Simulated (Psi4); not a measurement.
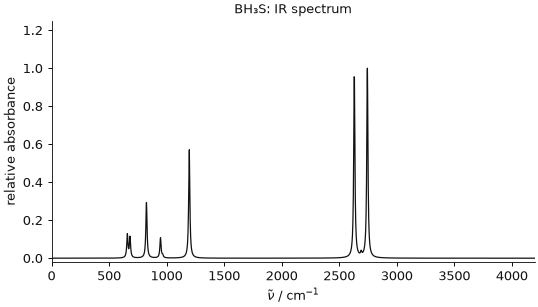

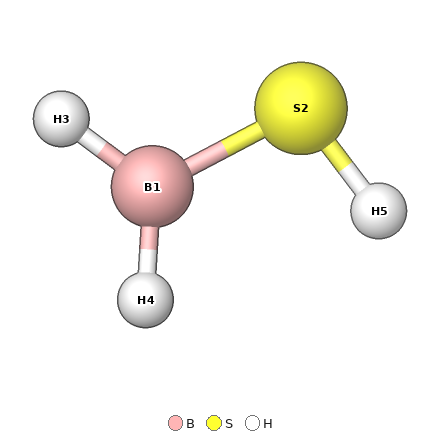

Infrared spectrum of BH₃S, SMILES BS. Unscaled harmonic wavenumbers and double-harmonic intensities, r2SCAN/pcseg-1 with Psi4 1.11, at a geometry relaxed at this level, isolated molecule. Lorentzian lines of 12 cm⁻¹ full width. Close modes add up in the curve.

Question: Which lines are the most intense?

Answer: 2744.3 cm⁻¹ (92.6 km/mol), 2630.9 cm⁻¹ (90.1 km/mol) and 1196.9 cm⁻¹ (53.4 km/mol).

Question: List the modes.

Answer:
```
  cm⁻¹  km/mol
 659.0    11.3
 682.0    10.0
 824.9    27.1
 946.9     9.8
 965.9     1.2
1196.9    53.4
2630.9    90.1
2690.1     1.9
2744.3    92.6
```

Caveats: double-zeta basis.

Timing: the Psi4 run behind this (5 atoms in its input) needed 3 min of wall time on one thread of Intel Xeon Platinum 8375C (Ice Lake). Command: `psi4 -i job.in -o job.out -n 1`. The host was shared with other jobs.
